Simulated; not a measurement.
## Geometry relaxation of GeH$_{4}$ClOF (part 1 of 2)

System: GeH$_{4}$ClOF.
Method: RKS B3LYP-D4/def2-SVP.

The input holds or restrains some coordinates. It belongs to a series of runs on one base structure; here: pulled along the bonds that form and break, towards end A. Figures and captions count atoms from 1; the log counts them from 0 in places.

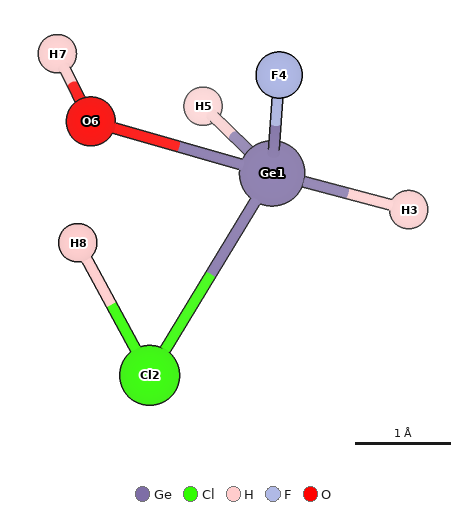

Fig. 1: The structure as given in the input (ball-and-stick view, seen at a tilt; atoms are numbered from 1 in the order of the input). Sticks mark near contacts.

**Results in brief**

- outcome: converged under the restraints of the input
- total energy: −73858.9108 eV
- mean-field energy: −73858.6681 eV
- largest force (length of the vector) at the end, held atoms and coordinates included: 0.820 eV/Å
- hardware: 2 threads of Intel Xeon (Granite Rapids), 32 GiB of memory available, shared host
- wall time: 30 s (CPU time 57 s)
- peak memory: 0.25 GiB

**Input file**
```yaml
crystal:
  periodic: [false, false, false]
  atoms:
    - { symbol: Ge, position_ang: [0.0, 0.0, 0.0] }
    - { symbol: Cl, position_ang: [0.0, 0.0, 2.57] }
    - { symbol: H, position_ang: [1.4616, 0.0, -0.5162] }
    - { symbol: F, position_ang: [-0.7913, 1.3709, -0.5594] }
    - { symbol: H, position_ang: [-0.73, -1.2648, -0.5162] }
    - { symbol: O, position_ang: [-1.9644, 0.0063, 0.6527] }
    - { symbol: H, position_ang: [-2.5113, -0.6223, 0.0819] }
    - { symbol: H, position_ang: [-1.4056, 0.0045, 1.8227] }
basis:
  gaussian: { orbitals: def2-SVP }
hamiltonian:
  xc: b3lyp
  dispersion: d4
relax:
  f_tol: 0.15
  max_steps: 25
  restrain:
    - { distance: [0, 5], at: 2.97, k: 30.0 }
    - { distance: [7, 1], at: 2.57, k: 30.0 }
    - { distance: [0, 1], at: 2.22, k: 30.0 }
    - { distance: [7, 5], at: 1.01, k: 30.0 }
output:
  orbitals: {}
```

Command:
```bash
dft run input.yaml --threads 2 --pin off --max-ram 3072MiB --backend cpu --events-out ev --progress --plain --runs-dir out
```

**What the program printed**
```
The last accepted step is kept in [file] (removed where the run ends without a failure and the disk answers)
Engine: dft, x86_64-unknown-linux-gnu
Functional definition: B3LYP
  parameter a0 = 0.2
  parameter ax = 0.72
  parameter ac = 0.81
  exchange = (1 - a0 - ax)*slater_x + ax*b88_x + a0*exact_x
  correlation = (1 - ac)*vwn_rpa_c + ac*lyp_c
1011 factors; integrals over basis functions are off by at most 4.4e-4 eV
mean field evaluation 1: about -73849.0897 eV, gradient 6.2e1 eV
mean field evaluation 2: about -73778.2953 eV, gradient 1.7e2 eV
mean field evaluation 4: about -73855.3947 eV, gradient 1.2e1 eV
mean field evaluation 8: about -73855.6900 eV, gradient 2.9e-1 eV
mean field evaluation 16: about -73855.6902 eV, gradient 2.4e-5 eV
mean field -73855.69023211 eV, -2714.1465548452 hartree, gradient 2.3e-5 eV, S^2 0.000000; 0 other end points of the search recorded, 0 dependent functions left out
the calculation of the forces begins
reference -73855.69046166 eV, -2714.1465632811 hartree; 35, 35 occupied and 63, 63 virtual orbitals, 1011 factors
relax step   1: F+E_penalty+E_count = -73855.94273465 eV  Δ(F+E_penalty+E_count) = +0.000e0 eV  max|allowed force component| = 3.156e0 eV/Å  E_restraint = 29.56919377 eV  max|allowed force component, restraints' pulls added| = 3.129e1 eV/Å  Δτ_max = 0.0000 Å  (28 SCF iters, accepted)
  distance Ge 0 - O 5 = 2.0700 Å
  distance H 7 - Cl 1 = 1.5919 Å
  distance Ge 0 - Cl 1 = 2.5700 Å
  distance H 7 - O 5 = 1.2966 Å
these checks for a lower state are left out or cut short: starts, cluster_reference, orbital_swaps, neighbouring_geometries, increment
1011 factors; integrals over basis functions are off by at most 7.3e-4 eV
mean field -73856.46494342 eV, -2714.1750249605 hartree, gradient 1.2e-5 eV, S^2 0.000000; 0 other end points of the search recorded, 0 dependent functions left out
[... from here on the field's lines of each further geometry are left out, up to the last ...]
relax step   2: F+E_penalty+E_count = -73856.71317131 eV  Δ(F+E_penalty+E_count) = -7.704e-1 eV  max|allowed force component| = 3.008e0 eV/Å  E_restraint = 14.09628475 eV  max|allowed force component, restraints' pulls added| = 2.203e1 eV/Å  Δτ_max = 0.1949 Å  (34 SCF iters, accepted)
relax step   3: F+E_penalty+E_count = -73857.31051521 eV  Δ(F+E_penalty+E_count) = -5.973e-1 eV  max|allowed force component| = 4.571e0 eV/Å  E_restraint = 4.91830165 eV  max|allowed force component, restraints' pulls added| = 1.292e1 eV/Å  Δτ_max = 0.1947 Å  (31 SCF iters, accepted)
relax step   4: F+E_penalty+E_count = -73857.96501158 eV  Δ(F+E_penalty+E_count) = -6.545e-1 eV  max|allowed force component| = 3.658e0 eV/Å  E_restraint = 0.71879975 eV  max|allowed force component, restraints' pulls added| = 7.088e0 eV/Å  Δτ_max = 0.1950 Å  (30 SCF iters, accepted)
relax step   5: F+E_penalty+E_count = -73858.65503882 eV  Δ(F+E_penalty+E_count) = -6.900e-1 eV  max|allowed force component| = 1.202e0 eV/Å  E_restraint = 0.02833052 eV  max|allowed force component, restraints' pulls added| = 1.202e0 eV/Å  Δτ_max = 0.1926 Å  (28 SCF iters, accepted)
relax step   6: F+E_penalty+E_count = -73858.76271287 eV  Δ(F+E_penalty+E_count) = -1.077e-1 eV  max|allowed force component| = 7.197e-1 eV/Å  E_restraint = 0.01600338 eV  max|allowed force component, restraints' pulls added| = 5.977e-1 eV/Å  Δτ_max = 0.2000 Å  (29 SCF iters, accepted)
relax step   7: F+E_penalty+E_count = -73858.76789037 eV  Δ(F+E_penalty+E_count) = -5.177e-3 eV  max|allowed force component| = 2.161e0 eV/Å  E_restraint = 0.00319707 eV  max|allowed force component, restraints' pulls added| = 2.006e0 eV/Å  Δτ_max = 0.1946 Å  (29 SCF iters, accepted)
relax step   8: F+E_penalty+E_count = -73858.85946812 eV  Δ(F+E_penalty+E_count) = -9.158e-2 eV  max|allowed force component| = 8.778e-1 eV/Å  E_restraint = 0.01117288 eV  max|allowed force component, restraints' pulls added| = 3.637e-1 eV/Å  Δτ_max = 0.1864 Å  (27 SCF iters, accepted)
relax step   9: F+E_penalty+E_count = -73858.87750248 eV  Δ(F+E_penalty+E_count) = -1.803e-2 eV  max|allowed force component| = 6.895e-1 eV/Å  E_restraint = 0.01309040 eV  max|allowed force component, restraints' pulls added| = 1.016e-1 eV/Å  Δτ_max = 0.1629 Å  (28 SCF iters, accepted)
relax step  10: F+E_penalty+E_count = -73858.78676907 eV  Δ(F+E_penalty+E_count) = +9.073e-2 eV  max|allowed force component| = 2.001e0 eV/Å  E_restraint = 0.00233400 eV  max|allowed force component, restraints' pulls added| = 2.035e0 eV/Å  Δτ_max = 0.1952 Å  (28 SCF iters, rejected (line search))
relax step  11: F+E_penalty+E_count = -73858.87710551 eV  Δ(F+E_penalty+E_count) = +3.970e-4 eV  max|allowed force component| = 7.188e-1 eV/Å  E_restraint = 0.01084516 eV  max|allowed force component, restraints' pulls added| = 3.610e-1 eV/Å  Δτ_max = 0.0952 Å  (29 SCF iters, accepted)
relax step  12: F+E_penalty+E_count = -73858.88202591 eV  Δ(F+E_penalty+E_count) = -4.920e-3 eV  max|allowed force component| = 7.501e-1 eV/Å  E_restraint = 0.01094928 eV  max|allowed force component, restraints' pulls added| = 2.199e-1 eV/Å  Δτ_max = 0.0314 Å  (24 SCF iters, accepted)
relax step  13: F+E_penalty+E_count = -73858.89182262 eV  Δ(F+E_penalty+E_count) = -9.797e-3 eV  max|allowed force component| = 6.749e-1 eV/Å  E_restraint = 0.01231990 eV  max|allowed force component, restraints' pulls added| = 7.256e-2 eV/Å  Δτ_max = 0.1223 Å  (29 SCF iters, accepted)
relax step  14: F+E_penalty+E_count = -73858.84215909 eV  Δ(F+E_penalty+E_count) = +4.966e-2 eV  max|allowed force component| = 1.876e0 eV/Å  E_restraint = 0.00973514 eV  max|allowed force component, restraints' pulls added| = 2.001e0 eV/Å  Δτ_max = 0.1965 Å  (27 SCF iters, rejected (line search))
relax step  15: F+E_penalty+E_count = -73858.89394098 eV  Δ(F+E_penalty+E_count) = -2.118e-3 eV  max|allowed force component| = 7.290e-1 eV/Å  E_restraint = 0.01111925 eV  max|allowed force component, restraints' pulls added| = 1.600e-1 eV/Å  Δτ_max = 0.0659 Å  (26 SCF iters, accepted)
relax step  16: F+E_penalty+E_count = -73858.89003111 eV  Δ(F+E_penalty+E_count) = +3.910e-3 eV  max|allowed force component| = 1.025e0 eV/Å  E_restraint = 0.00652758 eV  max|allowed force component, restraints' pulls added| = 5.559e-1 eV/Å  Δτ_max = 0.0963 Å  (26 SCF iters, accepted)
relax step  17: F+E_penalty+E_count = -73858.90656090 eV  Δ(F+E_penalty+E_count) = -1.653e-2 eV  max|allowed force component| = 6.349e-1 eV/Å  E_restraint = 0.01184239 eV  max|allowed force component, restraints' pulls added| = 3.726e-2 eV/Å  Δτ_max = 0.1196 Å  (28 SCF iters, accepted)
relax step  18: F+E_penalty+E_count = -73858.87441285 eV  Δ(F+E_penalty+E_count) = +3.215e-2 eV  max|allowed force component| = 1.506e0 eV/Å  E_restraint = 0.00917094 eV  max|allowed force component, restraints' pulls added| = 1.377e0 eV/Å  Δτ_max = 0.1951 Å  (28 SCF iters, rejected (line search))
relax step  19: F+E_penalty+E_count = -73858.90596096 eV  Δ(F+E_penalty+E_count) = +5.999e-4 eV  max|allowed force component| = 7.728e-1 eV/Å  E_restraint = 0.01026560 eV  max|allowed force component, restraints' pulls added| = 3.157e-1 eV/Å  Δτ_max = 0.0959 Å  (26 SCF iters, accepted)
relax step  20: F+E_penalty+E_count = -73858.89894720 eV  Δ(F+E_penalty+E_count) = +7.014e-3 eV  max|allowed force component| = 1.010e0 eV/Å  E_restraint = 0.00683777 eV  max|allowed force component, restraints' pulls added| = 5.973e-1 eV/Å  Δτ_max = 0.0975 Å  (29 SCF iters, rejected (line search))
the calculation of the forces begins
reference -73858.66807900 eV, -2714.2559887000 hartree; 35, 35 occupied and 63, 63 virtual orbitals, 1012 factors
relax step  21: F+E_penalty+E_count = -73858.91058069 eV  Δ(F+E_penalty+E_count) = -4.620e-3 eV  max|allowed force component| = 6.139e-1 eV/Å  E_restraint = 0.01123198 eV  max|allowed force component, restraints' pulls added| = 6.212e-2 eV/Å  Δτ_max = 0.0487 Å  (26 SCF iters, accepted)
  distance Ge 0 - O 5 = 2.9707 Å
  distance H 7 - Cl 1 = 2.5727 Å
  distance Ge 0 - Cl 1 = 2.2082 Å
  distance H 7 - O 5 = 0.9855 Å
1012 factors; integrals over basis functions are off by at most 8.3e-4 eV
mean field evaluation 160: about -73858.6678 eV, gradient 8.1e-4 eV
```

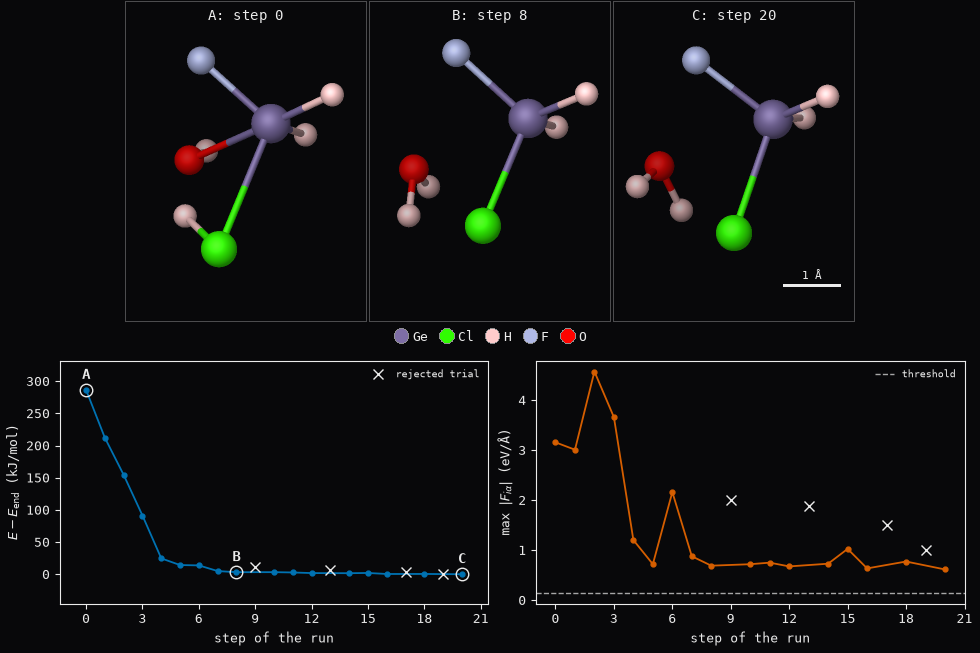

Fig. 2: Frames of the restrained relaxation (ball-and-stick view, seen at a tilt) above the curves, on which the letters mark them (the first geometry is step 0 here and step 1 in the log).

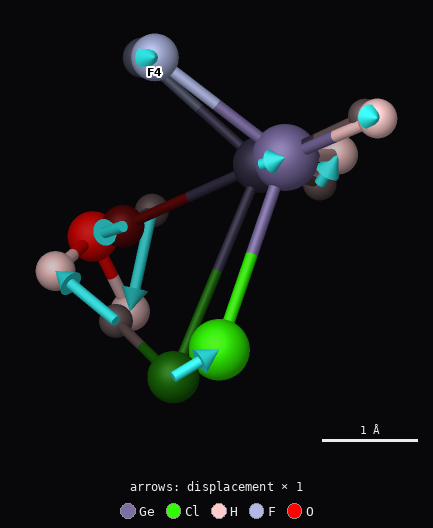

Fig. 3: Start (faint) and end (solid) with the displacements as teal arrows, at true length (ball-and-stick view, seen at a tilt). The two geometries are laid on each other by the best rigid fit. Over 20 geometry steps the energy falls by 286.4 kJ/mol. Largest force component: 3.2 eV/Å at the start, 0.61 eV/Å at the end. The line search rejected the trial steps at points 9, 13, 17, 19 (counted from 0) and went back. The largest move after the best rigid fit is that of H7, 1.09 Å. By element the largest moves are H 1.09 Å, O 0.61 Å, Cl 0.58 Å, F 0.46 Å, Ge 0.32 Å. Distances before and after: Cl2–H8 1.592 → 2.573 Å, Ge1–O6 2.070 → 2.971 Å, Ge1–Cl2 2.570 → 2.208 Å, O6–H8 1.297 → 0.985 Å. New bonds form: O6–H8 (1.30 → 0.99 Å). Bonds break: Ge1–O6 (2.07 → 2.97 Å). Among the angles that change: H3–Ge1–H5 109.5° → 116.2°, Cl2–Ge1–H3 109.5° → 105.3°, H3–Ge1–F4 109.5° → 105.4°. (Atoms are counted from 1 in the order of the input.)

```
mean field -73858.66784433 eV, -2714.2559800760 hartree, gradient 7.6e-5 eV, S^2 0.000000; 1 other end points of the search recorded, 0 dependent functions left out
the calculation of the forces begins
reference -73858.66807900 eV, -2714.2559887000 hartree; 35, 35 occupied and 63, 63 virtual orbitals, 1012 factors
Total energy: -73858.91081536 eV, -2714.2649090966 hartree
Atom 0 at     0.310140    -0.034247    -0.075146 Å, force     0.005538    -0.031555     0.343964 eV/Å
Atom 1 at     0.177662    -0.252546     2.118225 Å, force     0.083131     0.004826    -0.331652 eV/Å
Atom 2 at     1.811358     0.089257    -0.381207 Å, force    -0.006037    -0.001023    -0.000666 eV/Å
Atom 3 at    -0.368727     1.518088    -0.457083 Å, force     0.000020     0.001646    -0.001013 eV/Å
Atom 4 at    -0.431527    -1.161654    -0.788460 Å, force     0.003727     0.003766     0.000159 eV/Å
Atom 5 at    -2.568169    -0.108791     0.656124 Å, force     0.273149     0.358827     0.613932 eV/Å
Atom 6 at    -2.674729    -0.980597     1.066397 Å, force     0.011658     0.062123    -0.011656 eV/Å
Atom 7 at    -2.197007     0.425090     1.396650 Å, force    -0.371186    -0.398610    -0.613068 eV/Å
Dipole moment:     0.156537    -0.467398     0.043954 e Å
```

**Trajectory as extended XYZ (Å, eV, eV/Å), 21 frames, from step=1 to step=21**
```
8
Properties=species:S:1:pos:R:3:forces:R:3 step=1 energy=-73855.94274
Ge    0.0000    0.0000    0.0000   -1.3300  -2.3061   0.2343
Cl    0.0000    0.0000    2.5700    0.2647   0.1143  -1.0826
H     1.4616    0.0000   -0.5162    0.2110   0.4497   0.6976
F    -0.7913    1.3709   -0.5594    1.1282   3.1559  -1.9601
H    -0.7300   -1.2648   -0.5162    1.2394  -0.6071  -0.5012
O    -1.9644    0.0063    0.6527   -0.7943  -0.8285   2.5302
H    -2.5113   -0.6223    0.0819    0.9539   0.7480   1.8451
H    -1.4056    0.0045    1.8227   -1.6729  -0.7261  -1.7634
8
Properties=species:S:1:pos:R:3:forces:R:3 step=2 energy=-73856.71317
Ge    0.1061   -0.0016    0.0317   -3.0082  -1.1899   0.7919
Cl    0.1530    0.0007    2.5419    0.2122   0.0585  -1.9110
H     1.4790    0.0049   -0.5128    1.3843   0.4049   0.0519
F    -0.7621    1.3729   -0.5646    1.3598   0.9949  -0.6819
H    -0.7093   -1.2643   -0.5172    1.2587   0.2461   0.2384
O    -2.1176    0.0139    0.7362    0.6226   0.6983   2.4272
H    -2.5154   -0.6276    0.0941    0.5914   0.0478   1.9900
H    -1.5747   -0.0042    1.7262   -2.4208  -1.2605  -2.9065
8
Properties=species:S:1:pos:R:3:forces:R:3 step=3 energy=-73857.31052
Ge    0.2102   -0.0059    0.0735   -4.5711  -0.4507   0.8781
Cl    0.2932    0.0025    2.4893    0.1487   0.0256  -2.1298
H     1.5077    0.0094   -0.5185    2.4288   0.3650  -0.5653
F    -0.7417    1.3640   -0.5603    1.7496  -0.2659   0.1481
H    -0.6940   -1.2532   -0.5067    1.3698   0.6717   0.6778
O    -2.2553    0.0327    0.7987   -1.0414   0.9884  -0.1704
H    -2.5112   -0.6318    0.1160    0.7570   0.0954   1.9773
H    -1.7500   -0.0231    1.6435   -0.8414  -1.4296  -0.8157
```
